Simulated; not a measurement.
# Single-point calculation, with input and output: Al₃In₂As₅

System: Al₃In₂As₅ (10 atoms in the cell).
Method: DFT, PBE, plane waves, PAW, no spin polarisation.

The structure was made by a generator, so it may or may not be a known phase.

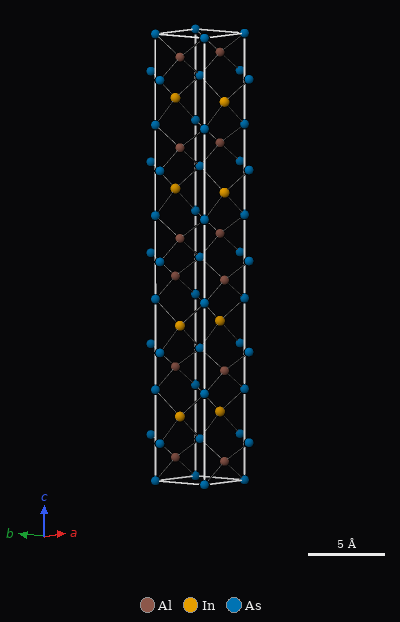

Figure 1. The input geometry (ball-and-stick view of the cell 2 times as large as that of the calculation, set on its symmetry axes, seen at an oblique angle; bonded neighbours outside the cell are drawn too). An atom can appear more than once, as a periodic image. Near neighbours in the periodic cell (some may lie outside the picture): Al has 4 As at 2.49 to 2.51 Å; In has 4 As at 2.65 Å; As has 2 Al at 2.49 to 2.50 Å and 2 In at 2.65 Å; As has 4 Al at 2.51 Å.

### Input file
```yaml
crystal:
  lattice:
    - [-2.085335, 2.085335, 14.7919507]
    - [2.085335, -2.085335, 14.7919507]
    - [2.085335, 2.085335, -14.7919507]
  atoms:
    - { symbol: Al, position: [0.047111, 0.547111, 0.5] }
    - { symbol: Al, position: [0.452889, 0.952889, 0.5] }
    - { symbol: Al, position: [0.25, 0.75, 0.5] }
    - { symbol: In, position: [0.851482, 0.351482, 0.5] }
    - { symbol: In, position: [0.648518, 0.148518, 0.5] }
    - { symbol: As, position: [0.593413, 0.593413, 0.0] }
    - { symbol: As, position: [0.0, 0.0, 0.0] }
    - { symbol: As, position: [0.406587, 0.406587, 0.0] }
    - { symbol: As, position: [0.796346, 0.796346, 0.0] }
    - { symbol: As, position: [0.203654, 0.203654, 0.0] }
  symmetry: { detect: false }
basis:
  ecutwfc: 420
kpoints:
  mp_grid: { grid: [10, 10, 10] }
hamiltonian:
  xc: pbe
scf:
  occupations: { method: gaussian, width: 0.02 }
output:
  forces: true
  eigenvalues: true
  stress: true
```

Launch command:
```bash
dft run input.yaml --threads 4 --pin off --max-ram 8192MiB --backend cpu --events-out ev --progress --plain --runs-dir out
```

### Output
```
basis.fft_grid_basis auto: the FFT boxes are laid along the combinations [[1, 0, 1], [0, 1, 1], [0, 0, 1]] of the cell's own vectors, 4.171, 4.171 and 15.083 Å long. The dense box has 30×30×108 points. Along the cell's own vectors, as sized, it would have 108×108×108, 12.96 times as many. Of the 8 symmetry operations that the crystal satisfies within crystal.symmetry.tolerance (time reversal apart; of a slab, those that keep its plane) the dense box along the cell's own vectors carries 8, and the one as laid loses 6 of those. basis.fft_grid_basis: typed keeps the cell's own vectors: state it where this run's energies or levels are differenced outside the engine with another run's, or held beside a run that keeps those vectors.
Engine: dft, x86_64-unknown-linux-gnu
Pseudopotentials: kind: paw
Pseudopotential: Al, paw, valence charge 3, recommended cutoff 420 eV (normal), Al.paw
Pseudopotential: In, paw, valence charge 13, recommended cutoff 420 eV (normal), In.paw
Pseudopotential: As, paw, valence charge 15, recommended cutoff 420 eV (normal), As.paw
Functional definition: PBE
  parameter kappa = 0.804
  parameter beta = 0.06672455060314922
  exchange = pbe_x(kappa = kappa, mu = beta*pi^2/3)
  correlation = pbe_c(beta = beta)
Crystal: 10 atoms, lattice volume = 257.298 Å³
Basis set: ecut = 420 eV, 4973 PW (Γ), FFT grids on a1+a3, a2+a3, a3, exchange–correlation on 60×60×216 points (8 copies of the dense FFT grid, shifted against one another)
Bands: 66, of which v1, the nominal top of the filled ones, is band 55 counted from 1 (54 counted from 0)
Symmetry: 1 space group operations
k-points: 504 of 1000 (time reversal used)
Non-local potential: Al, projectors of the file, l = 0: 2, l = 1: 2, l = 2: 1
Non-local potential: In, projectors of the file, l = 0: 2, l = 1: 2, l = 2: 2, l = 3: 2
Non-local potential: As, projectors of the file, l = 0: 2, l = 1: 2, l = 2: 3, l = 3: 1
PAW form: soft (Blöchl's): semilocal exchange-correlation on the pseudo side does not see the compensation charge
PAW one-centre angular grid: Al, 110 points (default); XC on 64 Gauss nodes
PAW one-centre angular grid: In, 590 points (default); XC on 64 Gauss nodes
PAW one-centre angular grid: As, 590 points (default); XC on 64 Gauss nodes
Initial density: superposition of atomic densities (neutral atoms: chi_scale 0, normalization atom), corrected by the library's trained network
Initial wavefunctions: pseudopotential atomic-orbital guess
Functional: x = pbe(κ = 0.804, μ = 0.2195149727645171), c = pbe(β = 0.06672455060314922)
SCF iter   1: F=—  HF=-37092.634818 eV  |F-HF|=—  |Δ(HF+E_count)|=         —  Δρ=1.97e-3  dr2=1.94e-2  ethr=1.77e-3  ⟨swp⟩=7.1  Hψ=131454  notcnv=0  defer=43
preconditioner: auto → Resta (q_TF=auto, 2.368 Å⁻¹)  ε∞=3.5  [insulator: Δε(μ)=0.673 eV  Ē_g=11.305 eV  σ=0.020 eV  W_gap=1.00  n_scr=62 (ndim 8)  ℏωp=17.9 eV  f_vac=0.043  D(μ)=0.00/eV (n_scr^D=0)  ε∞_Penn≈3.5]
SCF iter   2: F=—  HF=-37092.627295 eV  |F-HF|=—  |Δ(HF+E_count)|=   7.52e-3  Δρ=1.01e-3  dr2=4.80e-3  ethr=1.77e-5  ⟨swp⟩=2.1  Hψ=56437  notcnv=0  defer=2600
SCF iter   3: F=—  HF=-37092.626611 eV  |F-HF|=—  |Δ(HF+E_count)|=   6.84e-4  Δρ=3.74e-4  dr2=5.32e-4  ethr=4.36e-6  ⟨swp⟩=2.0  Hψ=48697  notcnv=0  defer=1592
automatic band count: iteration 3 solves 64 bands in place of 66: the levels show a gap, and the empty bands left out lie too high to hold charge; the band table lists the bands solved (type scf.n_extra_bands for more)
SCF iter   4: F=—  HF=-37092.626581 eV  |F-HF|=—  |Δ(HF+E_count)|=   2.94e-5  Δρ=1.48e-4  dr2=9.31e-5  ethr=4.83e-7  ⟨swp⟩=2.0  Hψ=58267  notcnv=0  defer=1592
SCF iter   5: F=—  HF=-37092.626684 eV  |F-HF|=—  |Δ(HF+E_count)|=   1.03e-4  Δρ=5.37e-5  dr2=2.55e-5  ethr=8.47e-8  ⟨swp⟩=2.7  Hψ=53744  notcnv=0  defer=1592
SCF iter   6: F=—  HF=-37092.626695 eV  |F-HF|=—  |Δ(HF+E_count)|=   1.09e-5  Δρ=2.38e-5  dr2=4.88e-6  ethr=2.32e-8  ⟨swp⟩=2.4  Hψ=52789  notcnv=0  defer=1592
SCF iter   7: F=—  HF=-37092.626697 eV  |F-HF|=—  |Δ(HF+E_count)|=   1.78e-6  Δρ=1.01e-5  dr2=2.96e-7  ethr=4.44e-9  ⟨swp⟩=2.0  Hψ=38152  notcnv=0  defer=1592
SCF iter   8: F=-37092.626697 eV  HF=-37092.626697 eV  |F-HF|=4.20e-8  |Δ(HF+E_count)|=   3.98e-7  Δρ=2.48e-6  dr2=1.40e-8  ethr=9.09e-11  ⟨swp⟩=9.4  Hψ=137663  notcnv=0
SCF 1 converged in 8 iterations: F = -37092.626697 eV  dr2 = 1.40e-8
  greatest PAW one-centre occupation: 0.999 electrons in one spin orbital (limit 2), on the As atom at site 9 (counted from 0), in its partial waves of l = 2
SCF converged after 8 iterations
Free energy (F): -37092.626697 eV
Harris-Foulkes:  -37092.626697 eV  (|F-HF|=4.20e-8)
Internal energy: -37092.626697 eV  (E = F + TS)
E sigma→0 (E₀):  -37092.626697 eV
Fermi energy:    6.935017 eV
--- Per-component energies (eV) ---
  E_band       = -1477.197254
  E_kinetic    = 1068.048381
  E_local      = -13461.226151  (includes V_loc(G=0)·N_el)
  E_nonlocal   = -2586.982067
  E_hartree    = 6821.997466
  E_xc         = -943.578762
  E_vxc        = -678.893361  (∫ρ·V_xc dr)
  E_paw        = -18890.569383  (= ΣΔE_a)
  E_vpaw       = 537.862638  (= ΣTr[D̂ρ^β])
  E_aug_tail   = 0.000090  (compensation charges beyond the density's cutoff)
  E_ewald      = -9100.316271
  E_smearing   = -0.000000  (= −TS)
  E_closure    = 0.000000  (closes the sum)
  Σ components = -37092.626697   (vs F -37092.626697, Δ=0.00e0)
--- Forces (eV/Å), atoms counted from 1 ---
  atom   1  Al     0.00000028     0.00000056    -0.00254121
  atom   2  Al    -0.00000058    -0.00000028     0.00254092
  atom   3  Al    -0.00000041     0.00000043     0.00000028
  atom   4  In     0.00000005    -0.00000004    -0.00005087
  atom   5  In    -0.00000007     0.00000007     0.00005091
  atom   6  As    -0.00000005     0.00000013    -0.00087989
  atom   7  As     0.00000009    -0.00000015     0.00000003
  atom   8  As    -0.00000008     0.00000007     0.00087983
  atom   9  As    -0.00000000     0.00000008    -0.00126473
  atom  10  As    -0.00000006     0.00000002     0.00126470
  max |Σ_I F_I| component: 8.78e-7 eV/Å
--- Stress (GPa, compression-positive) ---
       -0.003174       0.000000       0.000000
        0.000000      -0.003174       0.000000
        0.000000       0.000000      -0.002497
  P = ⅓ Tr σ = -0.0029 GPa (-0.029 kbar)
--- Band table (eV; the first three rows and the last of 504) ---
  k-point 0: bands = ["-28.1031", "-28.1031", "-28.1023", "-28.1023", "-28.0993", "-28.0993", "-28.0986", "-28.0985", "-28.0866", "-28.0866", "-28.0857", "-28.0857", "-28.0828", "-28.0828", "-28.0821", "-28.0816", "-28.0810", "-28.0810", "-28.0800", "-28.0800", "-28.0407", "-28.0344", "-28.0344", "-28.0312", "-28.0259", "-7.6518", "-7.6483", "-7.5156", "-7.5156", "-7.5153", "-7.5153", "-7.4554", "-7.4538", "-7.4434", "-7.4434", "-5.0835", "-4.6432", "-4.5524", "-3.5278", "-3.5149", "1.3966", "1.5620", "3.6225", "4.0368", "4.3641", "4.3641", "4.5553", "4.5553", "5.3381", "5.3381", "5.8239", "5.8239", "6.3563", "6.5924", "6.5924", "7.2772", "8.1023", "8.4145", "8.7729", "9.0038", "9.3011", "9.6087", "9.7491", "9.7902"]
  k-point 1: bands = ["-28.1031", "-28.1031", "-28.1024", "-28.1023", "-28.0992", "-28.0992", "-28.0985", "-28.0984", "-28.0867", "-28.0867", "-28.0858", "-28.0857", "-28.0828", "-28.0828", "-28.0821", "-28.0817", "-28.0809", "-28.0809", "-28.0800", "-28.0800", "-28.0406", "-28.0344", "-28.0344", "-28.0312", "-28.0258", "-7.6441", "-7.6406", "-7.5266", "-7.5265", "-7.5184", "-7.5179", "-7.4525", "-7.4509", "-7.4468", "-7.4467", "-4.9583", "-4.5366", "-4.4434", "-3.4936", "-3.4716", "1.3898", "1.5477", "3.1797", "3.4981", "4.1070", "4.1720", "4.3585", "4.3868", "5.1174", "5.1767", "5.3956", "5.8271", "5.9991", "6.1315", "6.2886", "8.5077", "8.7220", "8.9630", "9.3237", "9.5112", "9.5643", "9.8225", "9.8524", "10.1905"]
  k-point 2: bands = ["-28.1032", "-28.1031", "-28.1026", "-28.1022", "-28.0990", "-28.0990", "-28.0983", "-28.0982", "-28.0867", "-28.0867", "-28.0861", "-28.0856", "-28.0829", "-28.0829", "-28.0821", "-28.0818", "-28.0807", "-28.0807", "-28.0797", "-28.0797", "-28.0403", "-28.0345", "-28.0345", "-28.0313", "-28.0257", "-7.6275", "-7.6241", "-7.5537", "-7.5536", "-7.5197", "-7.5192", "-7.4559", "-7.4559", "-7.4453", "-7.4439", "-4.6022", "-4.2390", "-4.1408", "-3.4133", "-3.3686", "1.3666", "1.4860", "2.4515", "2.6691", "3.5699", "3.5707", "3.8461", "4.2485", "4.3068", "4.5614", "4.6738", "5.5297", "5.6556", "5.8405", "6.1257", "9.2335", "9.3062", "9.4738", "9.8933", "10.1342", "10.2950", "10.7094", "10.8650", "11.0202"]
  k-point 503: bands = ["-28.1031", "-28.1031", "-28.1023", "-28.1023", "-28.0993", "-28.0993", "-28.0986", "-28.0985", "-28.0866", "-28.0866", "-28.0857", "-28.0857", "-28.0828", "-28.0828", "-28.0821", "-28.0816", "-28.0810", "-28.0810", "-28.0801", "-28.0800", "-28.0407", "-28.0344", "-28.0344", "-28.0312", "-28.0259", "-7.6515", "-7.6486", "-7.5157", "-7.5157", "-7.5153", "-7.5153", "-7.4553", "-7.4539", "-7.4434", "-7.4434", "-4.9835", "-4.9321", "-4.0921", "-4.0456", "-3.2600", "1.0708", "2.2407", "2.7774", "4.3080", "4.3080", "4.7193", "4.7193", "5.0809", "5.0809", "5.1871", "5.2801", "6.2080", "6.2080", "6.3403", "6.3403", "8.0114", "8.3538", "8.3879", "8.6225", "8.8479", "8.8989", "9.4530", "9.8306", "10.2029"]
```

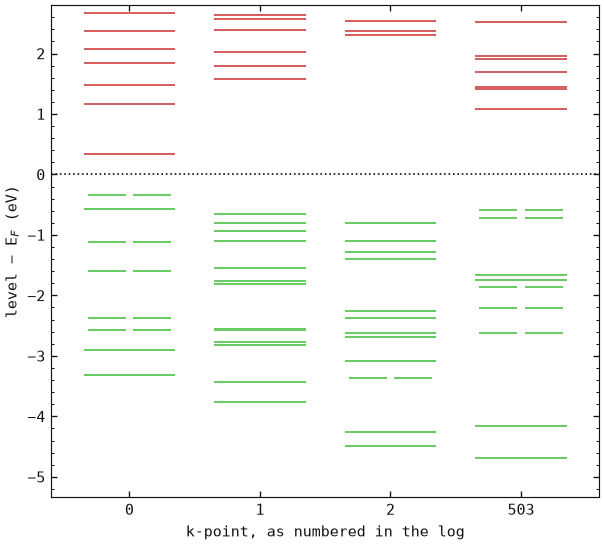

Figure 2. Kohn–Sham levels near the Fermi level (dotted) at the few k-points that the log prints; levels within 0.02 eV of each other stand side by side. Among these points the highest filled and lowest empty levels are 0.68 eV apart, which is the gap on the mesh.

### Results in brief

| quantity | value |
| --- | --- |
| outcome | converged |
| space group (tolerance 0.01 Å) | I-4m2 (119) |
| electrons treated | 110 |
| free energy | −37092.6267 eV |
| Fermi energy | 6.935 eV |
| gap on the k-point mesh | 0.68 eV |
| pressure | 0.00 GPa |
| largest force (length of the vector) | 0.003 eV/Å |
| hardware | 4 threads of Intel Xeon (Granite Rapids), 192 GiB of memory available, shared host |
| wall time | 1.8 min (CPU time 7.1 min) |
| peak memory | 4.9 GiB |

Settings chosen away from the usual ones: crystal.symmetry set to {"detect": false}.
